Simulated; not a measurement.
# A low-energy model for RbRuF3 (cubic perovskite) (Pm-3m): bands, U and J

How strongly is the local Coulomb interaction screened in RbRuF3 (cubic perovskite) (Pm-3m)?

Method: non-magnetic LDA, then constrained RPA, plane waves, PAW.

The structure was built from a prototype and need not be the compound's stable phase.

## Step 1: The starting structure

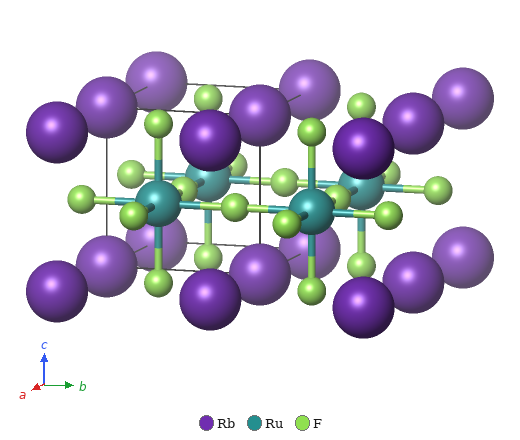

The cell as given, slightly off an axis (rubidium purple, ruthenium teal, fluorine green). 2×2×1 cells are drawn. Some periodic images of atoms are drawn too.

Coordinates:

```cif
data_structure
_symmetry_space_group_name_H-M 'Pm-3m'
_symmetry_Int_Tables_number 221
_cell_length_a 4.1126
_cell_length_b 4.1126
_cell_length_c 4.1126
_cell_angle_alpha 90.000
_cell_angle_beta 90.000
_cell_angle_gamma 90.000
_cell_volume 69.56
loop_
_atom_site_label
_atom_site_type_symbol
_atom_site_symmetry_multiplicity
_atom_site_Wyckoff_symbol
_atom_site_fract_x
_atom_site_fract_y
_atom_site_fract_z
_atom_site_occupancy
Rb1 Rb 1 a 0.00000 0.00000 0.00000 1
Ru1 Ru 1 b 0.50000 0.50000 0.50000 1
F1 F 3 c 0.00000 0.50000 0.50000 1
```

The structure was relaxed with LDA. The structure type comes from a generator and need not be one that this composition takes. The structure was generated from a model, not taken from a measurement. The runs that relaxed it are not among those shown. The program's search for lower electronic states was switched off, so nothing shows that the state found is the lowest. The default PAW set here is soft_2. Its files were made with PBE.

## Step 2: LDA bands and orbital weights

This step: DFT, LDA, plane waves, PAW.

Contents of input.yaml:

```yaml
crystal:
  lattice:
    - [0.0, -4.11262159, 0.0]
    - [0.0, 0.0, 4.11262159]
    - [-4.11262159, 0.0, 0.0]
  atoms:
    - { symbol: Rb, position: [0.0, 0.0, 0.0] }
    - { symbol: Ru, position: [0.5, 0.5, 0.5] }
    - { symbol: F, position: [0.5, 0.5, 0.0] }
    - { symbol: F, position: [0.5, 0.0, 0.5] }
    - { symbol: F, position: [0.0, 0.5, 0.5] }
kpoints:
  mp_grid: { grid: [6, 6, 6] }
  band_path:
    path:
      - [[0.0, 0.0, 0.0], [0.0, 0.5, 0.0], [0.5, 0.5, 0.0], [0.0, 0.0, 0.0], [0.5, 0.5, 0.5], [0.0, 0.5, 0.0]]
      - [[0.5, 0.5, 0.5], [0.5, 0.5, 0.0]]
    npoints: 10
hamiltonian:
  xc: lda
scf:
  occupations: { method: gaussian, width: 0.08 }
  n_extra_bands: 19
  max_iter: 150
  lower_state_search: "off"
output:
  eigenvalues: true
  forces: true
  stress: true
  fatbands: true
  write_density: true
  write_potential: true
  elf: true
  volumetric_format: npy
```

Command:

```bash
dft run input.yaml --threads 4 --pin off --max-ram 9216MiB --backend cpu --events-out ev --progress --plain --runs-dir out
```

Numbers of over 12 decimals in the logs are rounded to 6 here.

Output:

```text
scf.n_extra_bands = 19 over 23 filled bands (N_el = 46.0): the run solves 42 bands
Engine: dft, x86_64-unknown-linux-gnu
Pseudopotentials: kind: paw
Pseudopotential: Rb, paw, valence charge 9, recommended cutoff 420 eV (normal), Rb.paw
Pseudopotential: Ru, paw, valence charge 16, recommended cutoff 420 eV (normal), Ru.paw
Pseudopotential: F, paw, valence charge 7, recommended cutoff 420 eV (normal), F.paw
Functional definition: SPW92
  exchange = slater_x
  correlation = pw_c
Crystal: 5 atoms, lattice volume = 69.559 Å³
Basis set: ecut = 420 eV, 1357 PW (Γ)
Bands: 42, of which v1, the nominal top of the filled ones, is band 23 counted from 1 (22 counted from 0)
Symmetry: 48 space group operations
Space group: Pm-3m (ITA 221), of the structure as read, at distance tolerance 4.1e-5 Å
k-points: 20 of 216
Non-local potential: Rb, projectors of the file, l = 0: 3, l = 1: 2, l = 2: 2
Non-local potential: Ru, projectors of the file, l = 0: 3, l = 1: 2, l = 2: 2, l = 3: 1
Non-local potential: F, projectors of the file, l = 0: 2, l = 1: 2, l = 2: 1
PAW form: soft (Blöchl's): semilocal exchange-correlation on the pseudo side does not see the compensation charge
PAW frozen core: Rb, regenerated for the run's functional, and the local potential with it (the file was generated under x = pbe(κ = 0.804, μ = 0.219515), c = pbe(β = 0.066725))
PAW frozen core: Ru, regenerated for the run's functional, and the local potential with it (the file was generated under x = pbe(κ = 0.804, μ = 0.219515), c = pbe(β = 0.066725))
PAW frozen core: F, regenerated for the run's functional, and the local potential with it (the file was generated under x = pbe(κ = 0.804, μ = 0.219515), c = pbe(β = 0.066725))
PAW one-centre angular grid: Rb, 110 points (default); XC on 64 Gauss nodes
PAW one-centre angular grid: Ru, 590 points (default); XC on 64 Gauss nodes
PAW one-centre angular grid: F, 110 points (default); XC on 64 Gauss nodes
Initial density: superposition of atomic densities (neutral atoms: chi_scale 0, normalization atom), corrected by the library's trained network
Initial wavefunctions: pseudopotential atomic-orbital guess
Functional: x = slater, c = lda
SCF iter   1: F=—  HF=-11310.419765 eV  |F-HF|=—  |Δ(HF+E_count)|=         —  Δρ=1.84e-2  dr2=1.59e-1  ethr=1.77e-3  ⟨swp⟩=6.0  Hψ=3916  notcnv=0  defer=141
preconditioner: auto → LDOS  [insulator: Δε(μ)=0.080 eV  Ē_g=21.043 eV  σ=0.080 eV  W_gap=0.51  n_scr=18 (ndim 8)  ℏωp=27.4 eV  f_vac=0.043  D(μ)=5.38/eV (n_scr^D=56)  ε∞_Penn≈2.7  β→1.0]
SCF iter   2: F=—  HF=-11310.384118 eV  |F-HF|=—  |Δ(HF+E_count)|=   3.56e-2  Δρ=1.06e-2  dr2=3.96e-2  ethr=3.45e-4  ⟨swp⟩=2.0  Hψ=1507  notcnv=0  defer=230
SCF iter   3: F=—  HF=-11310.371470 eV  |F-HF|=—  |Δ(HF+E_count)|=   1.26e-2  Δρ=2.14e-3  dr2=2.47e-3  ethr=8.60e-5  ⟨swp⟩=2.0  Hψ=1191  notcnv=0  defer=230
SCF iter   4: F=—  HF=-11310.370962 eV  |F-HF|=—  |Δ(HF+E_count)|=   5.08e-4  Δρ=8.26e-4  dr2=5.70e-4  ethr=5.37e-6  ⟨swp⟩=2.2  Hψ=973  notcnv=0  defer=229
SCF iter   5: F=—  HF=-11310.370838 eV  |F-HF|=—  |Δ(HF+E_count)|=   1.24e-4  Δρ=3.64e-4  dr2=1.09e-4  ethr=1.24e-6  ⟨swp⟩=1.9  Hψ=671  notcnv=0  defer=229
SCF iter   6: F=—  HF=-11310.370806 eV  |F-HF|=—  |Δ(HF+E_count)|=   3.19e-5  Δρ=8.53e-5  dr2=3.96e-6  ethr=2.38e-7  ⟨swp⟩=2.1  Hψ=928  notcnv=0  defer=229
SCF iter   7: F=—  HF=-11310.370807 eV  |F-HF|=—  |Δ(HF+E_count)|=   2.57e-7  Δρ=1.48e-5  dr2=1.30e-7  ethr=8.60e-9  ⟨swp⟩=2.0  Hψ=957  notcnv=0  defer=229
SCF iter   8: F=-11310.370807 eV  HF=-11310.370807 eV  |F-HF|=8.73e-10  |Δ(HF+E_count)|=   1.85e-8  Δρ=1.82e-6  dr2=1.26e-9  ethr=2.17e-10  ⟨swp⟩=15.8  Hψ=6163  notcnv=0
SCF 1 converged in 8 iterations: F = -11310.370807 eV  dr2 = 1.26e-9
  greatest PAW one-centre occupation: 0.999 electrons in one spin orbital (limit 2), on the Ru atom at site 1 (counted from 0), in its partial waves of l = 0
NSCF: frozen V_eff on 62 k-points
SCF converged after 8 iterations
Free energy (F): -11310.370807 eV
Harris-Foulkes:  -11310.370807 eV  (|F-HF|=8.73e-10)
Internal energy: -11310.353936 eV  (E = F + TS)
E sigma→0 (E₀):  -11310.362371 eV
Entropy (-TS):   -0.016871 eV (-3.374 meV/atom)
Fermi energy:    10.140976 eV
--- Per-component energies (eV) ---
  E_band       = -334.529833
  E_kinetic    = 1325.541554
  E_local      = -4345.009220  (includes V_loc(G=0)·N_el)
  E_nonlocal   = 760.816894
  E_hartree    = 1534.151012
  E_xc         = -550.645978
  E_vxc        = -675.682493  (∫ρ·V_xc dr)
  E_paw        = -6429.798597  (= ΣΔE_a)
  E_vpaw       = -468.502662  (= ΣTr[D̂ρ^β])
  E_aug_tail   = 0.006123  (compensation charges beyond the density's cutoff)
  E_ewald      = -3606.598424
  E_core_change = 1.182699  (= ΣΔE_core)
  E_smearing   = -0.016871  (= −TS)
  E_closure    = -0.000000  (closes the sum)
  Σ components = -11310.370807   (vs F -11310.370807, Δ=0.00e0)
--- Forces (eV/Å), atoms counted from 1 ---
  atom   1  Rb    -0.00000000    -0.00000000     0.00000000
  atom   2  Ru    -0.00000000    -0.00000000     0.00000000
  atom   3  F     -0.00000000    -0.00000000     0.00000000
  atom   4  F     -0.00000000     0.00000000    -0.00000000
  atom   5  F     -0.00000000    -0.00000000    -0.00000000
  max |Σ_I F_I| component: 1.26e-28 eV/Å
--- Stress (GPa, compression-positive) ---
        0.097801      -0.000000       0.000000
       -0.000000       0.097801      -0.000000
        0.000000       0.000000       0.097801
  P = ⅓ Tr σ = 0.0978 GPa (0.978 kbar)
--- Band table (eV; the first three rows and the last of 20) ---
  k-point 0: bands = [... 19 lower, 4.3063, 8.5104, 8.5104, 8.5104, 9.8344, 9.8344, 11.9838, 14.6296, ... 15 higher]
  k-point 1: bands = [... 19 lower, 4.2190, 8.5276, 8.7917, 8.7917, 9.8420, 10.3799, 12.5066, 14.8632, ... 15 higher]
  k-point 2: bands = [... 19 lower, 4.0701, 8.5626, 9.3329, 9.3329, 9.8558, 11.1724, 13.7711, 15.3652, ... 15 higher]
  k-point 19: bands = [... 19 lower, 4.6087, 10.2871, 10.2871, 10.2871, 13.1924, 13.1924, 15.0626, 15.0626, ... 15 higher]
```

Elapsed: 1.8 s, on 4 threads of Intel Xeon 6975P-C (Granite Rapids), shared host; peak memory 0.45 GiB; 6 s of CPU time.

The column dr2 measures how far the density is from self-consistency, as an energy; F and HF (Harris–Foulkes) agree once it is small.

Numbers from this step:

* pressure: 0.09780 GPa

Electronic bands along the path, in eV, zero at the Fermi level:

```
    point  band 20  band 21  band 22  band 23  band 24  band 25  band 26  band 27
        Γ    -5.83    -1.63    -1.63    -1.63    -0.31    -0.31     1.84     4.49
        X    -6.14    -1.56    -0.54    -0.54    -0.28     1.34     4.49     5.50
        M    -5.55    -0.54    -0.54     0.12     0.40     3.05     5.39     6.27
        Γ    -5.83    -1.63    -1.63    -1.63    -0.31    -0.31     1.84     4.49
        R    -5.53     0.15     0.15     0.15     3.05     3.05     4.92     4.92
        X    -6.14    -1.56    -0.54    -0.54    -0.28     1.34     4.49     5.50
jump to R    -5.53     0.15     0.15     0.15     3.05     3.05     4.92     4.92
        M    -5.55    -0.54    -0.54     0.12     0.40     3.05     5.39     6.27
```

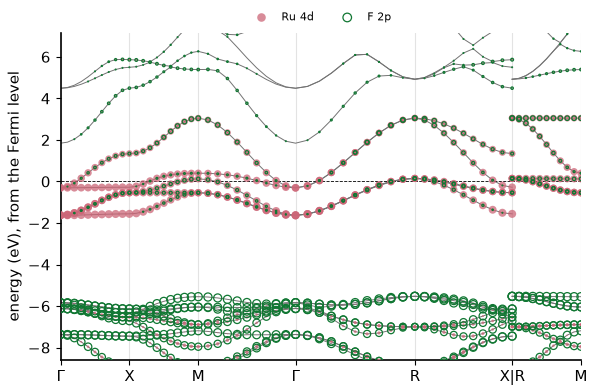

Electronic bands along the path; dots are coloured as in the legend, and their area grows with the weight.

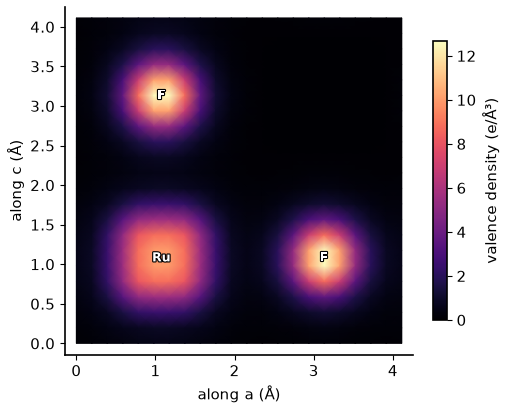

Valence density in the ac plane at fractional y = 0.500, with atoms of Ru and F within 0.2 Å of it. It is the smooth field of the valence electrons, not physical close to the nuclei. The map starts off the cell's origin, so that atoms lie inside it.

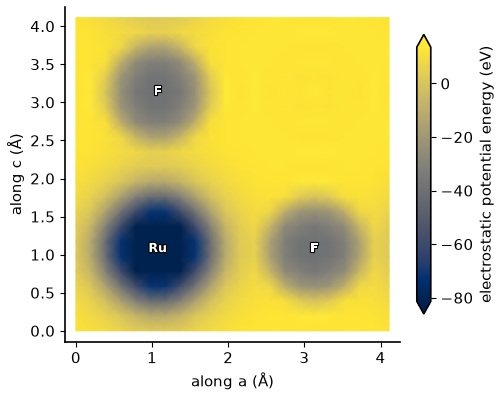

Electrostatic potential energy in the ac plane at fractional y = 0.500, with atoms of Ru and F within 0.2 Å of it. With pseudopotentials it is smooth inside the atoms' cores, unlike the true potential. The map starts off the cell's origin, so that atoms lie inside it.

## Step 3: Constrained RPA: Ru d, bands v3 to c2, 4×4×4 mesh, medium accuracy

Constrained RPA screens the interaction with every transition except those inside the target bands, which a later many-body model would treat itself.

This step: constrained RPA on LDA, plane waves, PAW.

input.yaml, the sections that differ from step 2:

```yaml
kpoints:
  mp_grid: { grid: [6, 6, 6] }
output:
  crpa:
    kmesh: [4, 4, 4]
    target_bands: [v3, c2]
    projections: [{ species: Ru, l: d, shell: 4 }]
  local_orbitals:
    kmesh: [8, 8, 8]
    orbitals: [{ species: Ru, l: d, shell: 4 }]
    window: { bands: [v3, c2] }
    seedname: lo
# crystal, hamiltonian, scf: as in step 2
```

Output:

```text
[...]
Crystal: 5 atoms, lattice volume = 69.559 Å³
Basis set: ecut = 420 eV, 1357 PW (Γ)
Bands: 42, of which v1, the nominal top of the filled ones, is band 23 counted from 1 (22 counted from 0)
Symmetry: 48 space group operations
[...]
k-points: 20 of 216
[...]
SCF iter   1: F=—  HF=-11310.419762 eV  |F-HF|=—  |Δ(HF+E_count)|=         —  Δρ=1.84e-2  dr2=1.59e-1  ethr=1.77e-3  ⟨swp⟩=6.0  Hψ=3916  notcnv=0  defer=141
[...]
SCF iter   8: F=-11310.370807 eV  HF=-11310.370807 eV  |F-HF|=8.93e-10  |Δ(HF+E_count)|=   1.85e-8  Δρ=1.83e-6  dr2=1.30e-9  ethr=2.17e-10  ⟨swp⟩=9.8  Hψ=3796  notcnv=0
SCF 1 converged in 8 iterations: F = -11310.370807 eV  dr2 = 1.30e-9
[...]
NSCF: frozen V_eff on 38 k-points
[...]
cRPA screening: q 1/64
cRPA screening: q 2/64
cRPA screening: q 8/64 (q-point 3)
cRPA screening: q 11/64 (q-point 6)
cRPA screening: q 23/64 (q-point 7)
cRPA screening: q 35/64 (q-point 11)
cRPA screening: q 38/64 (q-point 22)
cRPA screening: q 46/64 (q-point 23)
cRPA screening: q 58/64 (q-point 27)
cRPA screening: q 64/64 (q-point 43)
SCF converged after 8 iterations
Free energy (F): -11310.370807 eV
[...]
Internal energy: -11310.353936 eV  (E = F + TS)
E sigma→0 (E₀):  -11310.362371 eV
Entropy (-TS):   -0.016871 eV (-3.374 meV/atom)
Fermi energy:    10.140976 eV
[...]
--- Band table (eV; the first three rows and the last of 20) ---
  k-point 0: bands = [... 19 lower, 4.3063, 8.5104, 8.5104, 8.5104, 9.8344, 9.8344, 11.9838, 14.6296, ... 15 higher]
  k-point 1: bands = [... 19 lower, 4.2190, 8.5276, 8.7917, 8.7917, 9.8420, 10.3799, 12.5066, 14.8632, ... 15 higher]
  k-point 2: bands = [... 19 lower, 4.0701, 8.5625, 9.3329, 9.3329, 9.8558, 11.1724, 13.7711, 15.3652, ... 15 higher]
  k-point 19: bands = [... 19 lower, 4.6087, 10.2871, 10.2871, 10.2871, 13.1924, 13.1924, 15.0626, 15.0626, ... 15 higher]
--- cRPA (band scheme, projected local orbitals): target bands 21..25 (1-based), 5 Wannier function(s), 4×4×4 mesh, 50 bands' worth read of 55 solved, ecut_chi 136.0 eV, v(q+G=0) probe_charge, pair densities all_electron ---
  bands read: the sum over 50 bands ends inside a degenerate multiplet in 15 slots, whose members it reads at an even weight; the widest, k=42: bands 49 to 51 (counted from 1) at 2/3 each
  χ-basis size per q: N_G = 236..280
  window electrons = 6.0000, filled by tetrahedron_uncorrected; constrained ε̄⁻¹(q = 0, 0) head = 0.346432; min gauge Gram eig = 0.6898
  Kanamori averages over each shell's own Wannier functions (sites counted from 0, functions from 1):
    Site 1, 4D, 5 of 5 d orbitals (Wannier functions 1, 2, 3, 4, 5; wannier90's mr 1, 2, 3, 4, 5):
      screened: U = 5.3096 eV, U' = 4.4998 eV, J = 0.3949 eV
      screened d-shell averages: U_bar = F0 = 4.6618 eV, J_bar = 0.5569 eV
      screened, to within: U = 1.1e-2 eV, U' = 1.1e-2 eV, J = 7.8e-4 eV
      screened d-shell averages, to within: U_bar = 9.5e-3 eV, J_bar = 1.2e-3 eV
      bare: V = 14.5537 eV, V' = 13.4575 eV, J = 0.5190 eV
      bare d-shell averages: V_bar = F0 = 13.6767 eV, J_bar = 0.7383 eV
  Hermiticity witness max|P − P†| over intra, direct and exchange elements: 8.88e-15 eV (screened), 1.78e-15 eV (bare)
  Reality witness max|Im| over intra, direct and exchange elements: 3.62e-18 eV (screened), 1.05e-17 eV (bare)
```

It took 40 s on 4 threads; peak memory 0.66 GiB; 2.4 min of CPU time.

Numbers from this step:

```
U                                                 : 5.310 eV
U prime (inter-orbital)                           : 4.500 eV
J                                                 : 0.3949 eV
bare V                                            : 14.55 eV
bare J                                            : 0.5190 eV
stated bound on U                                 : 0.01093 eV
U over bare V                                     : 0.3648
electrons in the window                           : 6.000
head of the constrained inverse dielectric matrix : 0.3464
least eigenvalue of the projection's overlap      : 0.6898
target functions                                  : 5
bands in the sums                                 : 50
r.m.s. miss of the model bands                    : 9.55e-5 eV
width of the target bands                         : 4.682 eV
weight of the projected orbitals in the window    : 0.8387
```

On the Ru d shell, screening brings the on-site interaction from 14.6 eV down to U = 5.31 eV.

Kanamori averages over each shell's functions. Crpa shells, by row:

```
site  element  shell  orbitals  U (eV)  U' (eV)  J (eV)  bare V (eV)  bare V' (eV)  bare J (eV)  bound on U (eV)
   2       Ru     4D         5    5.31      4.5  0.3949        14.55         13.46        0.519          0.01093
```

Density-density elements U_iijj, eV. U matrix, by row:

```
   orbital  Ru2 dz2  Ru2 dxz  Ru2 dyz  Ru2 dx2-y2  Ru2 dxy
   Ru2 dz2    5.211    4.625    4.625       4.271    4.336
   Ru2 dxz    4.625    5.375    4.519       4.432    4.519
   Ru2 dyz    4.625    4.519    5.375       4.432    4.519
Ru2 dx2-y2    4.271    4.432    4.432       5.211    4.721
   Ru2 dxy    4.336    4.519    4.519       4.721    5.375
```

Exchange elements U_ijji, eV. J matrix, by row:

```
   orbital  Ru2 dz2  Ru2 dxz  Ru2 dyz  Ru2 dx2-y2  Ru2 dxy
   Ru2 dz2        -    0.322    0.322        0.47    0.462
   Ru2 dxz    0.322        -    0.422       0.415    0.422
   Ru2 dyz    0.322    0.422        -       0.415    0.422
Ru2 dx2-y2     0.47    0.415    0.415           -    0.276
   Ru2 dxy    0.462    0.422    0.422       0.276        -
```

Projected local orbitals of the target window. Electronic bands along the path, in eV, zero at the Fermi level; # counts the bands kept:

```
    point     #1     #2     #3     #4     #5
        Γ  -1.63  -1.63  -1.63  -0.31  -0.31
        X  -1.56  -0.54  -0.54  -0.28   1.34
        M  -0.54  -0.54   0.12   0.40   3.05
        Γ  -1.63  -1.63  -1.63  -0.31  -0.31
        R   0.15   0.15   0.15   3.05   3.05
        X  -1.56  -0.54  -0.54  -0.28   1.34
jump to R   0.15   0.15   0.15   3.05   3.05
        M  -0.54  -0.54   0.12   0.40   3.05
```

The same for Kohn-Sham, solved directly:

```
point     #1     #2     #3     #4     #5
    Γ  -1.63  -1.63  -1.63  -0.31  -0.31
    X  -1.56  -0.54  -0.54  -0.28   1.34
    M  -0.54  -0.54   0.12   0.40   3.05
    Γ  -1.63  -1.63  -1.63  -0.31  -0.31
    R   0.15   0.15   0.15   3.05   3.05
    X  -1.56  -0.54  -0.54  -0.28   1.34
    R   0.15   0.15   0.15   3.05   3.05
    M  -0.54  -0.54   0.12   0.40   3.05
```

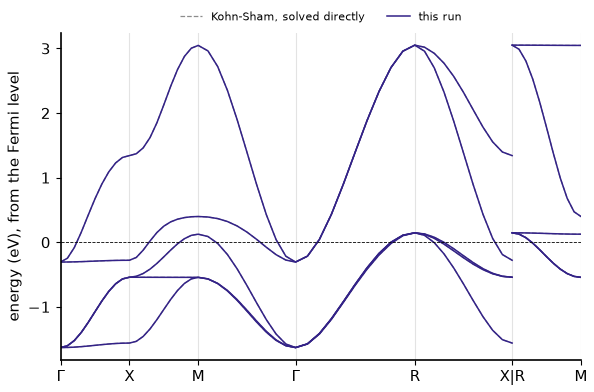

Electronic bands along the path; dashed: Kohn-Sham, solved directly.

Onsite levels, by row:

```
   orbital  level less Fermi level (eV)
   Ru2 dz2                        1.283
   Ru2 dxz                      -0.6432
   Ru2 dyz                      -0.6432
Ru2 dx2-y2                        1.283
   Ru2 dxy                      -0.6432
```

Largest distinct elements between sites. Hoppings, by row:

```
      from          to    cell  distance (Å)   t (eV)
   Ru2 dz2     Ru2 dz2   0 1 0         4.113   -0.544
Ru2 dx2-y2  Ru2 dx2-y2  -1 0 0         4.113  -0.4101
Ru2 dx2-y2     Ru2 dz2   1 0 0         4.113   -0.232
   Ru2 dxz     Ru2 dxz  0 -1 0         4.113  -0.2122
   Ru2 dz2     Ru2 dz2  0 0 -1         4.113  -0.1422
Ru2 dx2-y2  Ru2 dx2-y2  1 0 -1         5.816   0.0485
   Ru2 dz2     Ru2 dz2   0 2 0         8.225  -0.0343
   Ru2 dz2     Ru2 dz2  1 -1 0         5.816   0.0317
Ru2 dx2-y2     Ru2 dz2  1 -1 0         5.816   0.0291
Ru2 dx2-y2  Ru2 dx2-y2  0 0 -2         8.225  -0.0256
   Ru2 dyz     Ru2 dyz  1 -1 0         5.816  -0.0233
   Ru2 dz2     Ru2 dz2  1 0 -1         5.816  -0.0186
```

(Continued in part 2 of 2.)

[Paths, hosts, dates, memory and timing lines, banners, echoed tables and standing remarks are left out of the program output.]

[Logs are printed without paths, hosts, clocks, repeated set-up lines and the standing remarks that a program may print on its own settings, such as how far it seeks lower states.]

[Runs of the session that timed out or met a known fault of the program may be left out.]

[Hosts, paths, dates, database ids (printed as entryN), source tags and the programs' standing remarks are cut or masked in the printed files.]
